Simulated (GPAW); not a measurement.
# A GW chain in GPAW: ZrS2 (1T monolayer), part 2 of 2

Aim: the G0W0 gap of ZrS2 (1T monolayer) on LDA, step by step.

GPAW 26.7.0; LDA and many-body steps on it, plane waves. Known limits of the many-body steps: not at the basis limit; no spin-orbit coupling.

So far. Step 4 (Bands along the symmetry lines): The gap is 0.949 eV, as in the run before at this level. Step 5 (Empty states on the mesh, 12×12×1 mesh, 373 bands): On this mesh the gap is 0.949 eV.

## 6. Screening and self-energy, 12×12×1 mesh, 168 bands, screening to 60 eV

Now the one-shot GW correction: screening in the RPA, then the self-energy of the levels asked for.

This step: G0W0 on LDA, plane waves, PAW.

Input file run.py:

```python
import json
import numpy as np
from gpaw.mpi import world
from gpaw.response.g0w0 import G0W0

gw = G0W0('full.gpw',
    filename='gw',
    kpts=[0, 18],
    bands=(10, 14),
    ecut=60,
    nbands=168,
    truncation='2D',
    integrate_gamma='sphere',
    q0_correction=True,
    frequencies={'type': 'nonlinear', 'domega0': 0.15, 'omega2': 15.0},
    eta=0.1,
    nblocksmax=True)
gw.calculate()
res = {mode: {k: v for k, v in r.items() if k != 'sigma_eskwn'}
       for mode, r in gw.all_results.items()}

if world.rank == 0:
    with open('result.json', 'w') as f:
        json.dump(res, f, default=lambda x: x.tolist())
```

Run with:

```bash
$ mpirun -n 16 gpaw python run.py
```

Numbers of over 12 decimals in the logs are rounded to 6 here.

The program printed:

```text
Using integrator: PointIntegrator
NonLinearFrequencyDescriptor(from 0.000 to 106.126 eV, 181 points)
Nonperiodic BCs:  [False False  True]
Using integrator: PointIntegrator
NonLinearFrequencyDescriptor(from 0.000 to 106.126 eV, 181 points)
Nonperiodic BCs:  [False False  True]
Applying analytical 2D correction to W:
    Evaluating Gamma point contribution to W on a 13x13x1 grid
  ___  _ _ _
 |   || | | |
 | | || | | |
 |__ ||_____|
 |___|

BZ k-points: Symmetries present (total): 12

  [... matrices ...]
144 k-points: 12 x 12 x 1 Monkhorst-Pack grid + [1/24,1/24,0.000000]
19 k-points in the irreducible part of the Brillouin zone
       k-points in crystal coordinates                weights
   0:    -0.00000000   -0.00000000    0.00000000          1/144
   1:     0.08333333   -0.00000000    0.00000000          6/144
   2:     0.16666667   -0.08333333    0.00000000          6/144
   3:     0.16666667   -0.00000000    0.00000000          6/144
   4:     0.25000000   -0.08333333    0.00000000         12/144
   5:     0.25000000   -0.00000000    0.00000000          6/144
   6:     0.33333333   -0.16666667    0.00000000          6/144
   7:     0.33333333   -0.08333333    0.00000000         12/144
   8:     0.33333333   -0.00000000    0.00000000          6/144
   9:     0.33333333    0.33333333    0.00000000          2/144
          ...
  18:     0.50000000    0.50000000    0.00000000          3/144

Distributing spins, k-points and bands (1 x 2 x 4) over 2 processes
Number of blocks: 8

Quasi particle states:
k-points (IBZ indices): [0, 18]
Band range: (10, 14)
  [... matrices ...]
Computational parameters:
Plane wave cut-off: 60 eV
Number of bands: 168
Coulomb cutoff: 2D
Broadening: 0.1 eV

fxc modes: GW
Kernel: RPA
Using full-frequency real axis integration
Summing all q:

Calculating screened Coulomb potential
2D Coulomb truncation
NonLinearFrequencyDescriptor(from 0.000 to 106.126 eV, 181 points)
Removing empty qpoint cache files...

Calculating chi0 body with:
    Ground state adapter containing:
    Number of spins: 1
    Number of kpoints: 144
    Number of irreducible kpoints: 19
    Number of completely occupied states: 12
    Number of partially occupied states: 12
    Occupied states memory: 4.15283203125 M / cpu

    Linear response parametrization:
    q_c: [-2.0816681711721685e-17, -2.0816681711721685e-17, 0.0]
    Number of frequency points: 181
    Planewave cutoff: 60.0
    Number of bands: 168
    Number of planewaves: 163
    Broadening (eta): 0.1
    comm.size: 16
    kncomm.size: 2
    blockcomm.size: 8

    Memory estimate of potentially large arrays:
        chi0_wGG: 9.172419 M / cpu
Integrating chi0 body.

Symmetries of q_c:
    Direct symmetries (Uq -> q): 12
    Indirect symmetries (TUq -> q): 0
In total 12 allowed symmetries.

  [... matrices ...]
19 groups of equivalent kpoints. 86.805556% reduction.

Integral kind: spectral function
Integrating chi0 head and wings.

Symmetries of q_c:
    Direct symmetries (Uq -> q): 12
    Indirect symmetries (TUq -> q): 0
In total 12 allowed symmetries.

  [... matrices ...]
19 groups of equivalent kpoints. 86.805556% reduction.

Integral kind: spectral function wings

Calculating chi0 body with:
    Ground state adapter containing:
    Number of spins: 1
    Number of kpoints: 144
    Number of irreducible kpoints: 19
    Number of completely occupied states: 12
    Number of partially occupied states: 12
[... the further q-points ...]

Results:
f:      Occupation numbers
eps:     KS-eigenvalues [eV]
vxc:     KS vxc [eV]
exx:     Exact exchange [eV]
sigma:   Self-energies [eV]
dsigma:  Self-energy derivatives
Z:       Renormalization factors
qp:      QP-energies [eV]

k-point 0 (0): (-0.000, -0.000, 0.000)                GW
band       f     eps     vxc     exx   sigma  dsigma       Z      qp
                                                                   GW
  10   1.000  -1.698 -16.191 -18.036   1.547  -0.371   0.729  -1.915
  11   1.000  -1.698 -16.191 -18.036   1.547  -0.371   0.729  -1.915
  12   0.000  -0.136 -16.321 -10.656  -3.732  -0.369   0.731   1.277
  13   0.000  -0.136 -16.321 -10.656  -3.732  -0.369   0.731   1.277

k-point 1 (18): (0.500, 0.500, 0.000)                GW
band       f     eps     vxc     exx   sigma  dsigma       Z      qp
                                                                   GW
  10   1.000  -2.964 -14.924 -17.722   2.240  -0.435   0.697  -3.352
  11   1.000  -2.656 -15.732 -18.222   2.028  -0.395   0.717  -2.986
  12   0.000  -0.749 -15.087 -10.342  -3.130  -0.364   0.733   0.435
  13   0.000   1.773 -18.404 -11.268  -4.838  -0.438   0.696   3.372
```

Run time: 3 min. Hardware: 16 MPI ranks of Arm Neoverse V2, shared host; peak memory 5.6 GiB; 46 min of CPU time.

This step gave:

* G0W0 gap on the points computed: 2.351 eV
* least direct G0W0 gap on the computed points: 3.192 eV
* Z at the valence top: 0.7293
* Z at the conduction bottom: 0.7329
* starting gap on the mesh: 0.9490 eV
* k of the valence top: 0, 0, 0
* k of the conduction bottom: 0.5, 0.5, 0

The gap on the mesh goes from 0.95 eV to 2.35 eV, a correction of +1.40 eV.

Limits: finite bands, cutoff and mesh; no spin-orbit coupling. v1 is the top filled band, c1 the lowest empty one. The levels before and after the correction (eV, zero at the valence-band top of each column):

|  | conduction bottom | valence top |
| --- | --- | --- |
| Kohn-Sham | 0.95 | 0.00 |
| G0W0 | 2.35 | 0.00 |

|  | level | energy (eV) |
| --- | --- | --- |
| Kohn-Sham | Γ v2-v1 | 0.000 |
| Kohn-Sham | Γ c1-c2 | 1.562 |
| Kohn-Sham | (0.5 0.5 0) v2 | -1.266 |
| Kohn-Sham | (0.5 0.5 0) v1 | -0.959 |
| Kohn-Sham | (0.5 0.5 0) c1 | 0.949 |
| Kohn-Sham | (0.5 0.5 0) c2 | 3.471 |
| G0W0 | Γ v2-v1 | 0.000 |
| G0W0 | Γ c1-c2 | 3.192 |
| G0W0 | (0.5 0.5 0) v2 | -1.437 |
| G0W0 | (0.5 0.5 0) v1 | -1.071 |
| G0W0 | (0.5 0.5 0) c1 | 2.351 |
| G0W0 | (0.5 0.5 0) c2 | 5.287 |

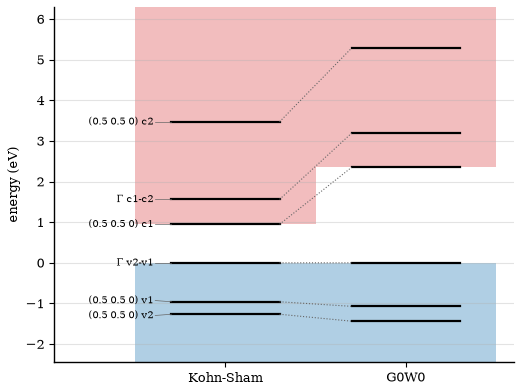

Levels before and after the correction. Shaded: valence and conduction bands.

## 7. Where the time went

Times are wall times on 16 MPI ranks of Arm Neoverse V2, shared host, good to a factor of about two.

| step | time | share | memory (GiB) |
| --- | --- | --- | --- |
| relaxation | 30 s | 9 % | 3.1 |
| ground state | 5.8 s | 2 % | 2.3 |
| bands along the symmetry lines | 6.7 s | 2 % | 2.8 |
| empty states on the mesh | 1.8 min | 33 % | 15 |
| screening and self-energy | 3 min | 55 % | 5.6 |

## 8. What came out

| Property | Result |
| --- | --- |
| LDA gap | 0.95 eV, indirect |
| G0W0 gap on the mesh | 2.35 eV |
| GW settings | 12×12×1 mesh, 168 bands, screening to 60 eV, full frequency, Hilbert transform |
| known limits | not at the basis limit; no spin-orbit coupling |

In words: G0W0 moves the gap on the mesh from 0.95 eV to 2.35 eV (+1.40 eV), with Z of 0.73 and 0.73 at the edges. Only 2 of the mesh's irreducible points were corrected, so a valley elsewhere could overtake. The dearest step here is «screening and self-energy». Bands and cutoff are finite, so the gap is not at the basis limit. The miss can reach some tenths of an eV and take either sign; the mesh is an error of its own. These stock PAW sets were not made for GW. In the G0W0 run levels were corrected at 2 k points alone, so a gap called «on the mesh» is the least over those, and an edge elsewhere would be missed. The many-body steps are scalar-relativistic: spin-orbit coupling is not in them.

[Paths, hosts, dates, memory and timing lines, banners, echoed tables and standing remarks are left out of the program output.]

[Logs are printed without paths, hosts, clocks, repeated set-up lines and the standing remarks that a program may print on its own settings, such as how far it seeks lower states.]

[Runs of the session that timed out or met a known fault of the program may be left out.]

[Hosts, paths, dates, database ids (printed as entryN), source tags and the programs' standing remarks are cut or masked in the printed files.]
